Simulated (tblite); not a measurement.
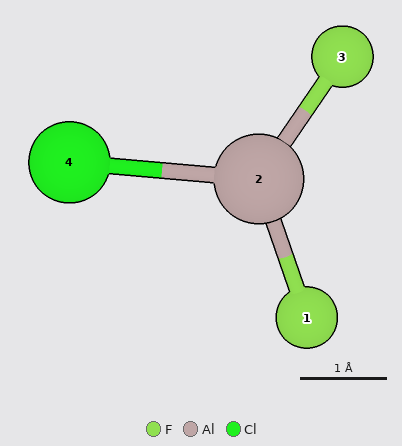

**Figure 1.** The starting structure (ball-and-stick view, seen on its broad side; atoms are numbered from 1 in the order of the input). Sticks mark near contacts. Bond lengths as drawn: Al–Cl 2.23 Å and Al–F 1.78 to 1.81 Å.

**Run report: AlClF2, geometry relaxation**

- system: AlClF2 (alclf2), SMILES [F][Al]([F])[Cl]
- method: GFN2-xTB geometry optimisation, gas phase (tblite 0.8.0)

**Input**
```
{"job": {"kind": "relax", "xc": "GFN2-xTB", "basis": "xTB"}, "charge": 0, "multiplicity": 1}
F     -1.169500    -1.377300    -0.222100
Al    -0.036700     0.001300    -0.523900
F     -0.703500     1.649200    -0.666200
Cl     1.930200    -0.263700     0.494800
```

The first line tells a small driver script what to run in tblite; the rest is the geometry in Å.

Run on 1 CPU thread, shared host.

Launch command:
```bash
OMP_NUM_THREADS=1 python <driver script> task.json out
```

**Log**
```
step      E/eV     max force
  0    -415.69192    2.578
  1    -416.01371    2.154
  2    -416.43042    3.707
  3    -416.64751    0.821
  4    -416.67294    0.508
  5    -416.68429    0.463
  6    -416.69808    0.471
  7    -416.70779    0.249
  8    -416.70975    0.112
  9    -416.71077    0.109
 10    -416.71155    0.126
 11    -416.71304    0.145
 12    -416.71435    0.114
 13    -416.71499    0.039
 14    -416.71508    0.010
 15    -416.71508    0.009
```

**Trajectory as extended XYZ (Å, eV, eV/Å), 16 frames, from step=0 to step=15**
```
4
Properties=species:S:1:pos:R:3:forces:R:3 step=0 energy=-415.69192
F    -1.1695   -1.3773   -0.2221    1.5550   1.8760  -0.8420
Al   -0.0367    0.0013   -0.5239   -0.5850   0.1080   2.4410
F    -0.7035    1.6492   -0.6662    0.9020  -2.2260  -0.2380
Cl    1.9302   -0.2637    0.4948   -1.8720   0.2430  -1.3610
4
Properties=species:S:1:pos:R:3:forces:R:3 step=1 energy=-416.01371
F    -1.1473   -1.3505   -0.2342    1.2700   1.5870  -0.7120
Al   -0.0451    0.0029   -0.4890   -0.2950   0.0710   2.1230
F    -0.6907    1.6174   -0.6696    0.7310  -1.8840  -0.1980
Cl    1.9035   -0.2602    0.4754   -1.7060   0.2270  -1.2140
4
Properties=species:S:1:pos:R:3:forces:R:3 step=2 energy=-416.43042
F    -1.0292   -1.2032   -0.3002   -2.4490  -2.7760  -0.1910
Al   -0.0729    0.0095   -0.2920    1.6510   1.3230   0.3100
F    -0.6228    1.4425   -0.6879   -0.7770   1.6180  -0.5870
Cl    1.7453   -0.2392    0.3628    1.5740  -0.1650   0.4690
4
Properties=species:S:1:pos:R:3:forces:R:3 step=3 energy=-416.64751
F    -1.0882   -1.2746   -0.2797    0.1350   0.3480  -0.2830
Al   -0.0506    0.0179   -0.3553    0.0700  -0.2210   0.7880
F    -0.6516    1.5139   -0.6865   -0.0200  -0.1800  -0.2120
Cl    1.8109   -0.2476    0.4042   -0.1850   0.0530  -0.2930
4
Properties=species:S:1:pos:R:3:forces:R:3 step=4 energy=-416.67294
F    -1.0808   -1.2628   -0.2888   -0.0950   0.0800  -0.2220
Al   -0.0495    0.0179   -0.3294   -0.0770  -0.0810   0.4960
F    -0.6475    1.4999   -0.6914   -0.1000   0.0070  -0.2070
Cl    1.7982   -0.2455    0.3922    0.2730  -0.0060  -0.0670
4
Properties=species:S:1:pos:R:3:forces:R:3 step=5 energy=-416.68429
F    -1.0791   -1.2557   -0.2978   -0.2300  -0.0810  -0.1740
Al   -0.0508    0.0173   -0.3066   -0.1220   0.0860   0.2920
F    -0.6471    1.4925   -0.6979   -0.1070   0.0250  -0.1630
Cl    1.7974   -0.2446    0.3849    0.4600  -0.0300   0.0440
4
Properties=species:S:1:pos:R:3:forces:R:3 step=6 energy=-416.69808
F    -1.0825   -1.2492   -0.3121   -0.2860  -0.1550  -0.1040
Al   -0.0545    0.0186   -0.2735   -0.0820   0.1840   0.0760
F    -0.6491    1.4844   -0.7091   -0.0900  -0.0020  -0.0780
Cl    1.8065   -0.2442    0.3773    0.4580  -0.0270   0.1050
4
Properties=species:S:1:pos:R:3:forces:R:3 step=7 energy=-416.70779
F    -1.0915   -1.2459   -0.3276   -0.1900  -0.0530  -0.0230
Al   -0.0587    0.0220   -0.2409    0.0120   0.1050  -0.0910
F    -0.6534    1.4776   -0.7212   -0.0540  -0.0580   0.0220
Cl    1.8241   -0.2442    0.3723    0.2310   0.0060   0.0920
4
Properties=species:S:1:pos:R:3:forces:R:3 step=8 energy=-416.70975
F    -1.0964   -1.2464   -0.3301   -0.1060   0.0370  -0.0070
Al   -0.0590    0.0232   -0.2381    0.0630   0.0050  -0.0780
F    -0.6556    1.4770   -0.7227   -0.0440  -0.0660   0.0330
Cl    1.8315   -0.2442    0.3736    0.0870   0.0250   0.0510
4
Properties=species:S:1:pos:R:3:forces:R:3 step=9 energy=-416.71077
F    -1.1006   -1.2465   -0.3301   -0.0420   0.0990  -0.0070
Al   -0.0574    0.0230   -0.2416    0.0820  -0.0630  -0.0340
F    -0.6577    1.4768   -0.7219   -0.0340  -0.0710   0.0280
Cl    1.8362   -0.2437    0.3762   -0.0060   0.0350   0.0140
4
Properties=species:S:1:pos:R:3:forces:R:3 step=10 energy=-416.71155
F    -1.1045   -1.2447   -0.3303   -0.0030   0.1260  -0.0090
Al   -0.0549    0.0218   -0.2445    0.0760  -0.0890  -0.0060
F    -0.6598    1.4752   -0.7209   -0.0240  -0.0740   0.0230
Cl    1.8397   -0.2428    0.3782   -0.0490   0.0370  -0.0080
4
Properties=species:S:1:pos:R:3:forces:R:3 step=11 energy=-416.71304
F    -1.1129   -1.2380   -0.3320    0.0470   0.1370  -0.0100
Al   -0.0485    0.0184   -0.2481    0.0440  -0.1030   0.0280
F    -0.6645    1.4691   -0.7189   -0.0020  -0.0680   0.0140
Cl    1.8464   -0.2400    0.3816   -0.0890   0.0340  -0.0320
4
Properties=species:S:1:pos:R:3:forces:R:3 step=12 energy=-416.71435
F    -1.1208   -1.2283   -0.3351    0.0590   0.0970  -0.0070
Al   -0.0417    0.0141   -0.2487    0.0060  -0.0790   0.0360
F    -0.6691    1.4602   -0.7173    0.0130  -0.0420   0.0060
Cl    1.8521   -0.2365    0.3838   -0.0780   0.0230  -0.0340
4
Properties=species:S:1:pos:R:3:forces:R:3 step=13 energy=-416.71499
F    -1.1241   -1.2211   -0.3377    0.0250   0.0300  -0.0030
Al   -0.0382    0.0112   -0.2466   -0.0100  -0.0310   0.0180
F    -0.6711    1.4535   -0.7168    0.0150  -0.0100   0.0010
Cl    1.8539   -0.2341    0.3838   -0.0300   0.0120  -0.0160
4
Properties=species:S:1:pos:R:3:forces:R:3 step=14 energy=-416.71508
F    -1.1236   -1.2198   -0.3384   -0.0010  -0.0020  -0.0020
Al   -0.0384    0.0108   -0.2449   -0.0050  -0.0070   0.0040
F    -0.6707    1.4523   -0.7171    0.0100   0.0010   0.0020
Cl    1.8531   -0.2337    0.3830   -0.0030   0.0080  -0.0040
4
Properties=species:S:1:pos:R:3:forces:R:3 step=15 energy=-416.71508
F    -1.1233   -1.2201   -0.3384   -0.0060  -0.0050  -0.0010
Al   -0.0387    0.0108   -0.2445   -0.0030  -0.0040   0.0000
F    -0.6703    1.4525   -0.7172    0.0090   0.0010   0.0020
Cl    1.8527   -0.2336    0.3827    0.0010   0.0080  -0.0010
```

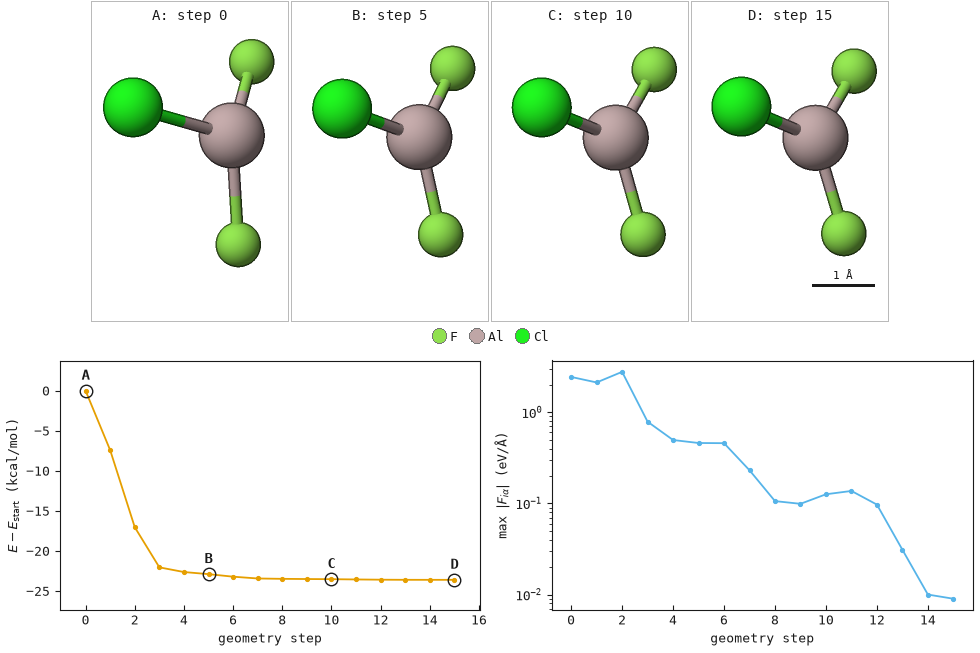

**Figure 2.** Frames of the relaxation (ball-and-stick view, seen at a tilt) above the curves, on which the letters mark them (steps are counted from 0).

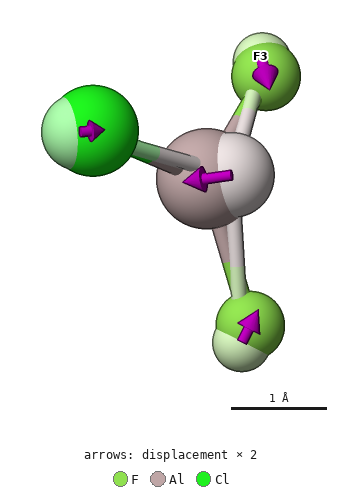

**Figure 3.** Start (faint) and end (solid) with the displacements as pink arrows, magnified 2 times (ball-and-stick view, seen at a tilt). The two geometries are laid on each other by the best rigid fit. Over 15 geometry steps the energy falls by 23.6 kcal/mol. Largest force component: 2.4 eV/Å at the start, 0.009 eV/Å at the end. Al2 moves most after the best rigid fit: 0.28 Å. Largest moves by element: Al 0.28 Å, F 0.21 Å, Cl 0.14 Å. Among the contacts that change: Al2–Cl4 2.231 → 2.008 Å, F1–Al2 1.810 → 1.643 Å, Al2–F3 1.783 → 1.643 Å. Among the angles that change: F1–Al2–Cl4 112.7° → 123.3°, F1–Al2–F3 118.9° → 112.8°, F3–Al2–Cl4 118.4° → 124.0°. (Atoms are counted from 1 in the order of the input.)

**Key numbers**

- outcome: converged
- total energy: −416.7151 eV
- peak memory: 0.19 GiB

Timing: the GFN2-xTB geometry optimisation behind this (4 atoms in its input) needed 0.1 s of wall time on one thread of Arm Neoverse N1. The machine was shared with other jobs, which can slow a run.
